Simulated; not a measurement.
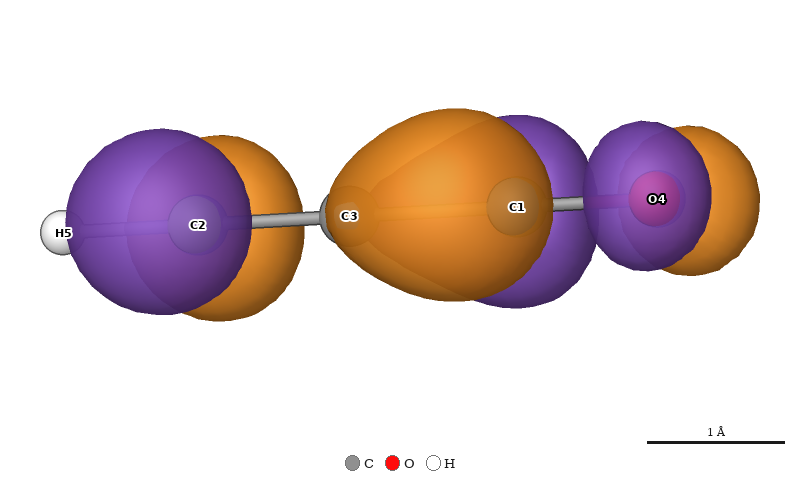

Figure 1: C3HO (SMILES [CH+]=C=C=O) (charge +1). The LUMO at ±0.2 Å⁻³ᐟ² (orange and purple are the two phases), seen from one side.

Geometry: PBE0-D4/def2-TZVP.

Method: isolated molecule in a Gaussian basis; Kohn-Sham density functional theory, functional PBE0.

```xyz
5

C     0.0000    0.0000   -1.2758
C     0.0000    0.0000    1.2674
C     0.0000    0.0000    0.0592
O     0.0000    0.0000   -2.3956
H     0.0000    0.0000    2.3449
```

What is the character of this orbital?

Answer. By Hirshfeld shares it lies mainly on C2 (about 30 %), C1 (about 30 %), O4 (about 20 %) and C3 (about 15 %). It is one of a degenerate set, so its orientation is arbitrary. Its energy is −9.73 eV.

Time and hardware: the run behind this (5 atoms in its input) took 5.7 s of wall time on 2 threads of Intel Xeon at 2.5 GHz (Skylake/Cascade Lake). The host was shared, so the time is rough. The program was a development build.
